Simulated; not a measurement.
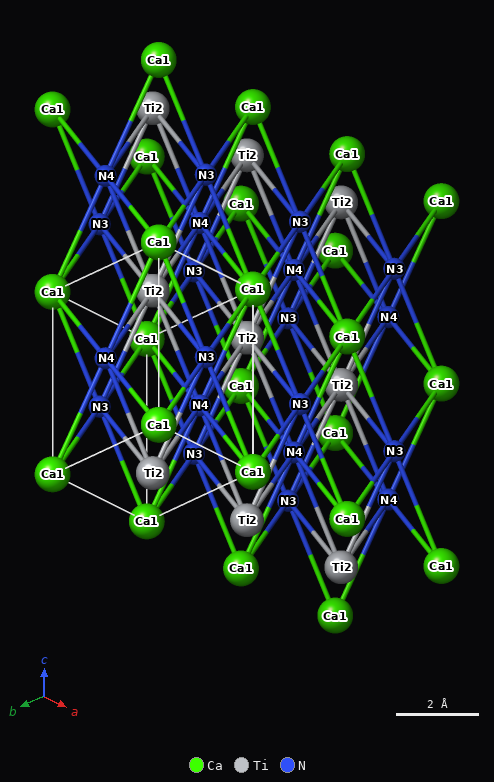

**Figure 1.** The structure (ball-and-stick view of the cell of the calculation, repeated 3 × 1 × 2, seen at an oblique angle; atoms are numbered from 1 in the order of the input). An atom can appear more than once, as a periodic image.

## Run report: CaTiN2, single-point calculation

CaTiN2 (Pmmm, 4 atoms in the cell), computed with DFT PBE, scalar-relativistic, plane waves, PAW, spin-polarised.

The structure was made by a generator, so it may or may not be a known phase. Figures and captions count atoms from 1; the log counts them from 0 in places.

The input:
```yaml
crystal:
  lattice:
    - [3.32991421, 0.0, 0.0]
    - [0.0, 3.625439, 0.0]
    - [0.0, 0.0, 5.11453407]
  atoms:
    - { symbol: Ca, position: [0.0, 0.0, 0.0] }
    - { symbol: Ti, position: [0.5, 0.5, 0.0], spin: 1.0 }
    - { symbol: "N", position: [0.5, 0.0, 0.5] }
    - { symbol: "N", position: [0.0, 0.5, 0.5] }
basis:
  ecutwfc: 420
kpoints:
  mp_grid: { grid: [6, 6, 4] }
hamiltonian:
  xc: pbe
scf:
  occupations: { method: gaussian, width: 0.1 }
  lower_state_search: "off"
output:
  forces: true
  stress: true
  eigenvalues: true
  populations: true
magnetization:
  spin_polarized: true
```

Run as:
```bash
dft run input.yaml --threads 1 --pin off --max-ram 2560MiB --backend cpu --events-out ev --progress --plain --runs-dir out
```

Output:
```
Engine: dft, x86_64-unknown-linux-gnu
Pseudopotentials: kind: paw
Pseudopotential: Ca, paw, valence charge 10, recommended cutoff 420 eV (normal), Ca.paw
Pseudopotential: Ti, paw, valence charge 12, recommended cutoff 420 eV (normal), Ti.paw
Pseudopotential: N, paw, valence charge 5, recommended cutoff 420 eV (normal), N.paw
Functional definition: PBE
  parameter kappa = 0.804
  parameter beta = 0.06672455060314922
  exchange = pbe_x(kappa = kappa, mu = beta*pi^2/3)
  correlation = pbe_c(beta = beta)
Crystal: 4 atoms, lattice volume = 61.745 Å³
Basis set: ecut = 420 eV, 1203 PW (Γ), exchange–correlation on 48×50×72 points (8 copies of the dense FFT grid, shifted against one another)
Bands: 21, of which v1, the nominal top of the filled ones, is band 16 counted from 1 (15 counted from 0)
Symmetry: 8 space group operations
Space group: Pmmm (ITA 47), of the structure as read, at distance tolerance 4.0e-5 Å
Magnetic group: BNS 47.249 (UNI 347), of the structure as read, at distance tolerance 4.0e-5 Å
k-points: 48 of 144
Non-local potential: Ca, projectors of the file, l = 0: 3, l = 1: 2, l = 2: 2
Non-local potential: Ti, projectors of the file, l = 0: 3, l = 1: 2, l = 2: 3, l = 3: 1
Non-local potential: N, projectors of the file, l = 0: 2, l = 1: 2, l = 2: 1
PAW form: soft (Blöchl's): semilocal exchange-correlation on the pseudo side does not see the compensation charge
PAW one-centre angular grid: Ca, 110 points (default); XC on 64 Gauss nodes
PAW one-centre angular grid: Ti, 590 points (default); XC on 64 Gauss nodes
PAW one-centre angular grid: N, 110 points (default); XC on 64 Gauss nodes
Initial density: superposition of atomic densities (chi_scale 0.1, normalization cell, long waves kept (reshape's long-wave potential 0.15 eV rms))
Starting moments: Σ|m| = 1 μB on 1 of 4 sites
Initial wavefunctions: pseudopotential atomic-orbital guess
Functional: x = pbe(κ = 0.804, μ = 0.2195149727645171), c = pbe(β = 0.06672455060314922)
SCF iter   1: F=—  HF=-5108.216347 eV  |F-HF|=—  |Δ(HF+E_count)|=         —  Δρ=2.46e-1 (↑2.19e-1 ↓2.46e-1)  dr2=3.73e2  dr2_m=1.91e-1  M=0.384 μB ∫|m|=0.623 μB  β_m=0.30  ethr=3.10e-3  ⟨swp⟩=8.0  Hψ=12747  notcnv=0
preconditioner: auto → Kerker (q_TF=auto, 2.445 Å⁻¹)  [metal: Δε(μ)=0.018 eV  Ē_g=5.251 eV  σ=0.100 eV  W_gap=0.10  n_scr=14 (ndim 8)  ℏωp=18.9 eV  f_vac=0.000  D(μ)=1.85/eV (n_scr^D=14)]
spin=Collinear: Kerker preconditioning applied to the charge; magnetization (m = ρ↑ − ρ↓) channel mixes plain (no charge-response kernel on spin).
SCF iter   2: F=—  HF=-5079.717030 eV  |F-HF|=—  |Δ(HF+E_count)|=    2.85e1  Δρ=1.04e-1 (↑1.04e-1 ↓6.35e-2)  dr2=2.43e1  dr2_m=3.20e-1  M=0.286 μB ∫|m|=0.332 μB  β_m=0.30  ethr=3.10e-3  ⟨swp⟩=4.6  Hψ=6699  notcnv=0  defer=44
SCF iter   3: F=—  HF=-5075.770635 eV  |F-HF|=—  |Δ(HF+E_count)|=    3.95e0  Δρ=5.13e-2 (↑5.13e-2 ↓3.16e-2)  dr2=7.94e0  dr2_m=1.03e-1  M=0.369 μB ∫|m|=0.436 μB  β_m=0.30  ethr=3.10e-3  ⟨swp⟩=3.4  Hψ=5186  notcnv=0  defer=32
SCF iter   4: F=—  HF=-5074.503809 eV  |F-HF|=—  |Δ(HF+E_count)|=    1.27e0  Δρ=3.20e-2 (↑2.92e-2 ↓3.20e-2)  dr2=5.12e0  dr2_m=9.09e-3  M=0.520 μB ∫|m|=0.638 μB  β_m=1.00  ethr=3.10e-3  ⟨swp⟩=3.2  Hψ=5179  notcnv=0  defer=37
SCF iter   5: F=—  HF=-5074.168082 eV  |F-HF|=—  |Δ(HF+E_count)|=   3.36e-1  Δρ=2.00e-2 (↑1.92e-2 ↓2.00e-2)  dr2=9.11e-1  dr2_m=2.34e-3  M=0.494 μB ∫|m|=0.655 μB  β_m=0.30  ethr=3.10e-3  ⟨swp⟩=3.0  Hψ=3455  notcnv=0  defer=33
SCF iter   6: F=—  HF=-5074.059401 eV  |F-HF|=—  |Δ(HF+E_count)|=   1.09e-1  Δρ=1.65e-2 (↑1.65e-2 ↓1.15e-2)  dr2=5.88e-1  dr2_m=5.38e-3  M=0.461 μB ∫|m|=0.626 μB  β_m=0.30  ethr=2.85e-3  ⟨swp⟩=2.5  Hψ=4062  notcnv=0  defer=22
Mixer restart at iter 6: flushing history
spin-set hold released at iteration 6 (site moments contracting): the magnetisation degrees of freedom join the quasi-Newton model from the next iteration; the mixer history was flushed
SCF iter   7: F=—  HF=-5073.983257 eV  |F-HF|=—  |Δ(HF+E_count)|=   7.61e-2  Δρ=7.44e-3 (↑7.44e-3 ↓6.12e-3)  dr2=4.28e-1  dr2_m=6.24e-4  M=0.514 μB ∫|m|=0.680 μB  β_m=0.31  ethr=1.84e-3  ⟨swp⟩=2.6  Hψ=2969  notcnv=0  defer=19
SCF iter   8: F=—  HF=-5073.960180 eV  |F-HF|=—  |Δ(HF+E_count)|=   2.31e-2  Δρ=5.32e-3 (↑5.32e-3 ↓4.48e-3)  dr2=8.07e-2  dr2_m=7.53e-4  M=0.492 μB ∫|m|=0.669 μB  β_m=0.39  ethr=1.34e-3  ⟨swp⟩=1.4  Hψ=2373  notcnv=0  defer=19
SCF iter   9: F=—  HF=-5073.951903 eV  |F-HF|=—  |Δ(HF+E_count)|=   8.28e-3  Δρ=2.84e-3 (↑2.84e-3 ↓2.44e-3)  dr2=4.62e-2  dr2_m=2.87e-4  M=0.511 μB ∫|m|=0.699 μB  β_m=0.54  ethr=2.52e-4  ⟨swp⟩=1.9  Hψ=2640  notcnv=0  defer=21
SCF iter  10: F=—  HF=-5073.950398 eV  |F-HF|=—  |Δ(HF+E_count)|=   1.50e-3  Δρ=3.39e-3 (↑3.39e-3 ↓3.27e-3)  dr2=3.84e-2  dr2_m=1.32e-4  M=0.524 μB ∫|m|=0.743 μB  β_m=0.38  ethr=1.44e-4  ⟨swp⟩=2.0  Hψ=2776  notcnv=0  defer=21
SCF iter  11: F=—  HF=-5073.947309 eV  |F-HF|=—  |Δ(HF+E_count)|=   3.09e-3  Δρ=7.31e-4 (↑6.69e-4 ↓7.31e-4)  dr2=5.75e-4  dr2_m=1.44e-4  M=0.527 μB ∫|m|=0.757 μB  β_m=0.69  ethr=1.20e-4  ⟨swp⟩=1.4  Hψ=2139  notcnv=0  defer=21
SCF iter  12: F=—  HF=-5073.947714 eV  |F-HF|=—  |Δ(HF+E_count)|=   4.05e-4  Δρ=6.17e-4 (↑6.17e-4 ↓3.67e-4)  dr2=1.32e-4  dr2_m=1.20e-4  M=0.532 μB ∫|m|=0.782 μB  β_m=0.84  ethr=1.80e-6  ⟨swp⟩=2.0  Hψ=2556  notcnv=0  defer=22
SCF iter  13: F=—  HF=-5073.947896 eV  |F-HF|=—  |Δ(HF+E_count)|=   1.82e-4  Δρ=3.36e-4 (↑3.36e-4 ↓2.40e-4)  dr2=2.42e-5  dr2_m=4.31e-5  M=0.539 μB ∫|m|=0.817 μB  β_m=0.92  ethr=4.13e-7  ⟨swp⟩=2.2  Hψ=3130  notcnv=0  defer=22
SCF iter  14: F=—  HF=-5073.947989 eV  |F-HF|=—  |Δ(HF+E_count)|=   9.30e-5  Δρ=2.35e-4 (↑2.35e-4 ↓1.26e-4)  dr2=2.96e-5  dr2_m=1.50e-5  M=0.546 μB ∫|m|=0.849 μB  β_m=0.96  ethr=7.56e-8  ⟨swp⟩=3.0  Hψ=3849  notcnv=0  defer=24
SCF iter  15: F=—  HF=-5073.948034 eV  |F-HF|=—  |Δ(HF+E_count)|=   4.50e-5  Δρ=5.69e-5 (↑5.69e-5 ↓4.79e-5)  dr2=4.63e-6  dr2_m=6.06e-7  M=0.554 μB ∫|m|=0.885 μB  β_m=0.98  ethr=7.56e-8  ⟨swp⟩=2.7  Hψ=3662  notcnv=0  defer=24
SCF iter  16: F=—  HF=-5073.948037 eV  |F-HF|=—  |Δ(HF+E_count)|=   3.35e-6  Δρ=1.92e-5 (↑1.92e-5 ↓1.60e-5)  dr2=8.92e-7  dr2_m=3.55e-8  M=0.556 μB ∫|m|=0.894 μB  β_m=0.99  ethr=1.45e-8  ⟨swp⟩=2.5  Hψ=3406  notcnv=0  defer=24
SCF iter  17: F=—  HF=-5073.948037 eV  |F-HF|=—  |Δ(HF+E_count)|=   2.48e-7  Δρ=1.88e-5 (↑1.88e-5 ↓1.45e-5)  dr2=1.50e-6  dr2_m=1.34e-8  M=0.556 μB ∫|m|=0.895 μB  β_m=0.83  ethr=2.79e-9  ⟨swp⟩=2.1  Hψ=2663  notcnv=0  defer=24
iter 18 did not close the SCF: its close was put off for a magnetic moment that had not settled (scf_convergence_deferred on its scf_iter line)
SCF iter  18: F=-5073.948037 eV  HF=-5073.948037 eV  |F-HF|=2.75e-8  |Δ(HF+E_count)|=   5.68e-8  Δρ=4.69e-6 (↑4.69e-6 ↓4.27e-6)  dr2=4.41e-8  dr2_m=4.24e-9  M=0.556 μB ∫|m|=0.895 μB  β_m=0.91  ethr=3.13e-10  ⟨swp⟩=5.2  Hψ=7941  notcnv=0
iter 19 did not close the SCF: its close was put off for a magnetic moment that had not settled (scf_convergence_deferred on its scf_iter line)
SCF iter  19: F=-5073.948037 eV  HF=-5073.948037 eV  |F-HF|=2.93e-8  |Δ(HF+E_count)|=   9.48e-9  Δρ=3.64e-6 (↑3.64e-6 ↓2.67e-6)  dr2=3.44e-8  dr2_m=1.33e-9  M=0.556 μB ∫|m|=0.894 μB  β_m=0.94  ethr=1.38e-10  ⟨swp⟩=1.9  Hψ=6068  notcnv=0
SCF iter  20: F=-5073.948037 eV  HF=-5073.948037 eV  |F-HF|=4.99e-9  |Δ(HF+E_count)|=   1.19e-9  Δρ=1.71e-6 (↑1.35e-6 ↓1.71e-6)  dr2=6.16e-9  dr2_m=2.70e-10  M=0.556 μB ∫|m|=0.894 μB  ethr=1.08e-10  ⟨swp⟩=2.0  Hψ=5986  notcnv=0
the search or the solves at the SCF's close seem to have found levels that the self-consistency loop had missed (the run counts 4). By its estimate they hold under 1e-12 electrons; where the run keeps them, the occupations were computed again with them
SCF 1 converged in 20 iterations: F = -5073.948037 eV  dr2 = 6.16e-9
  greatest PAW one-centre occupation: 0.999 electrons in one spin orbital (limit 2), on the Ti atom at site 1 (counted from 0), in its partial waves of l = 0
```

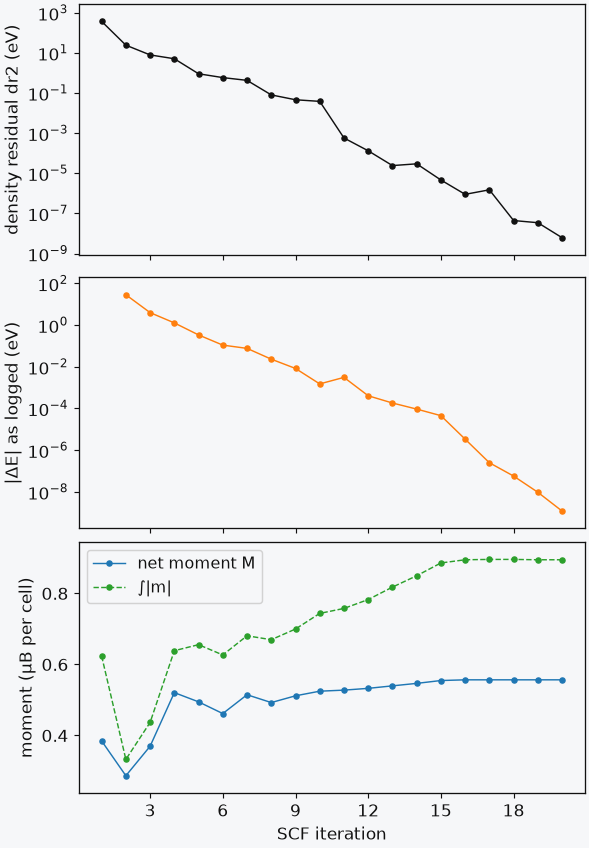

**Figure 2.** Convergence of the self-consistent field: density residual dr2, size of the energy change and magnetic moment against the SCF iteration. The residual falls almost steadily, with no more than small rises. The net moment goes from 0.4 to 0.6 μB per cell.

```
SCF converged after 20 iterations
Magnetization: 0.5559 μB (16.2779 up, 15.7221 down)
Absolute magnetization: 0.8943 μB (∫|ρ↑−ρ↓|, with the PAW one-centre terms)
Spin contamination: 0.0887 ħ² per cell (⟨S²⟩ above its minimum at these occupations)
Per-site moments (μB) at R_I (Å): [(0.0785250111720834, 1.0152893050034726), (0.4439246171923064, 1.0152893050034726), (-0.07746335210775664, 1.0152893050034726), (-0.08100280912991684, 1.0152893050034726)]
Free energy (F): -5073.948037 eV
Harris-Foulkes:  -5073.948037 eV  (|F-HF|=4.99e-9)
Internal energy: -5073.927091 eV  (E = F + TS)
E sigma→0 (E₀):  -5073.937564 eV
Entropy (-TS):   -0.020947 eV (-5.237 meV/atom)
Fermi energy:    8.474799 eV
--- Per-component energies (eV) ---
  E_band       = -322.099699
  E_kinetic    = 794.881478
  E_local      = -2103.653929  (includes V_loc(G=0)·N_el)
  E_nonlocal   = 172.457556
  E_hartree    = 762.924887
  E_xc         = -348.907014
  E_vxc        = -437.869237  (∫ρ·V_xc dr)
  E_paw        = -2159.593506  (= ΣΔE_a)
  E_vpaw       = -273.765171  (= ΣTr[D̂ρ^β])
  E_aug_tail   = 0.000283  (compensation charges beyond the density's cutoff)
  E_ewald      = -2192.036846
  E_smearing   = -0.020947  (= −TS)
  E_closure    = 0.000000  (closes the sum)
  Σ components = -5073.948037   (vs F -5073.948037, Δ=0.00e0)
--- Forces (eV/Å), atoms counted from 1 ---
  atom   1  Ca    -0.00000000     0.00000000     0.00000000
  atom   2  Ti     0.00000000     0.00000000     0.00000000
  atom   3  N      0.00000000     0.00000000     0.00000000
  atom   4  N      0.00000000     0.00000000     0.00000000
  max |Σ_I F_I| component: 5.52e-30 eV/Å
--- Stress (GPa, compression-positive) ---
       14.408481       0.000000       0.000000
        0.000000      15.483970       0.000000
        0.000000       0.000000     -49.392721
  P = ⅓ Tr σ = -6.5001 GPa (-65.001 kbar)
--- Band table (eV; the first three rows and the last of 96) ---
  k-point 0 ↑: bands = ["-48.7444", "-31.6562", "-25.1735", "-25.1444", "-25.0318", "-12.8431", "-12.7300", "-12.5520", "-5.6283", "-2.0874", "5.2315", "5.5658", "5.9345", "5.9831", "6.7278", "7.2426", "8.4232", "8.5850", "9.1367", "9.5077", "10.2754"]
  k-point 1 ↑: bands = ["-48.7444", "-31.6561", "-25.1735", "-25.1448", "-25.0318", "-12.8429", "-12.7298", "-12.5613", "-5.5658", "-2.0744", "4.2810", "5.3568", "5.8395", "6.6021", "6.7080", "7.2435", "8.7425", "8.8516", "9.3318", "10.2258", "10.2772"]
  k-point 2 ↑: bands = ["-48.7444", "-31.6560", "-25.1735", "-25.1451", "-25.0317", "-12.8427", "-12.7296", "-12.5705", "-5.5017", "-2.0613", "3.7695", "5.1723", "5.7153", "6.4922", "7.0130", "7.2445", "9.0362", "9.1021", "9.5004", "10.2950", "10.4951"]
  k-point 47 ↓: bands = ["-48.2786", "-31.5412", "-24.7507", "-24.7141", "-24.7126", "-12.9226", "-12.8403", "-12.4335", "-3.8358", "-3.8159", "4.5597", "4.7208", "6.7710", "6.8436", "8.1396", "8.1865", "8.4553", "8.5767", "10.0862", "10.7900", "10.7962"]
--- Löwdin populations: 4 sites ---
  site symbol       q [e]    m [muB]
     0     Ca      8.3473     0.0222
     1     Ti     11.8569     0.6406
     2      N      5.5507    -0.0864
     3      N      5.5344    -0.0912
  spilling = 0.022211 (of n_electrons = 32.000000)
```

File populations.tsv:
```
# site	symbol	l	j	q_up	q_dn
# orbitals = lowdin
# n_electrons = 32.000000
# spilling = 0.022211
0	Ca	0_3S	-	0.985765	0.983186
0	Ca	0_4S	-	0.238022	0.226529
0	Ca	1_3P	-	2.960947	2.952837
1	Ti	0_3S	-	0.949895	0.948817
1	Ti	0_4S	-	0.351029	0.305084
1	Ti	1_3P	-	2.992345	2.992014
1	Ti	2_3D	-	1.955497	1.362212
2	N	0_2S	-	0.965951	0.966684
2	N	1_2P	-	1.766170	1.851884
3	N	0_2S	-	0.964709	0.965547
3	N	1_2P	-	1.756885	1.847232
```

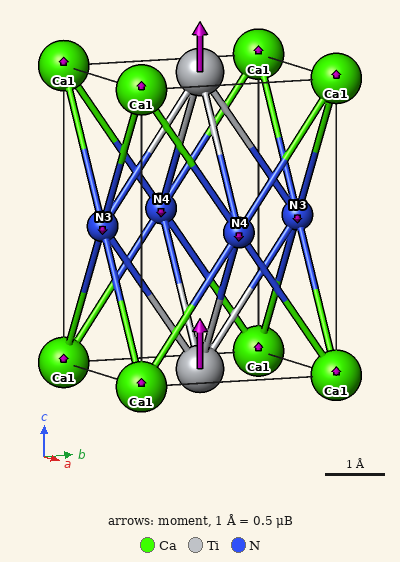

**Figure 3.** Magnetic moments of the sites as pink arrows (ball-and-stick view of the cell of the calculation, seen slightly off an axis; atoms are numbered from 1 in the order of the input); small moments hardly show. The run is collinear, so the axis drawn is arbitrary. Site moments: Ti2 (0.44 μB); N4 (−0.08 μB); Ca1 (0.08 μB); N3 (−0.08 μB). They are counted near the atoms and needn't add up to the moment of the cell.

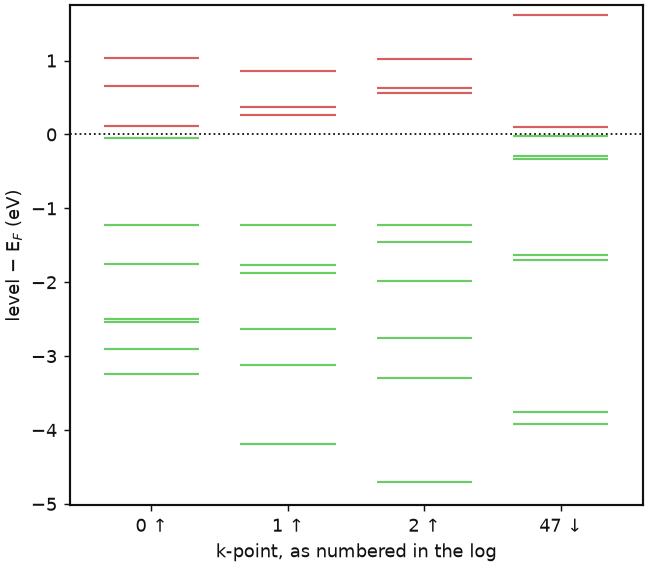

**Figure 4.** Kohn–Sham levels near the Fermi level (dotted) at the few k-points that the log prints; levels within 0.02 eV of each other stand side by side. The system is metallic on the full mesh.

Key numbers:

| quantity | value |
| --- | --- |
| outcome | converged |
| space group (tolerance 0.01 Å) | Pmmm (47) |
| electrons treated | 32 |
| free energy | −5073.9480 eV |
| Fermi energy | 8.475 eV |
| gap on the k-point mesh | none (metallic) |
| net moment of the cell | 0.56 μB |
| integrated absolute moment | 0.89 μB |
| pressure | −6.50 GPa |
| largest force (length of the vector) | under 0.001 eV/Å |
| hardware | 1 thread of Intel Xeon @ 2.50GHz (Skylake/Cascade Lake), 189 GiB of memory available, shared host |
| wall time | 38 s |
| peak memory | 0.42 GiB |
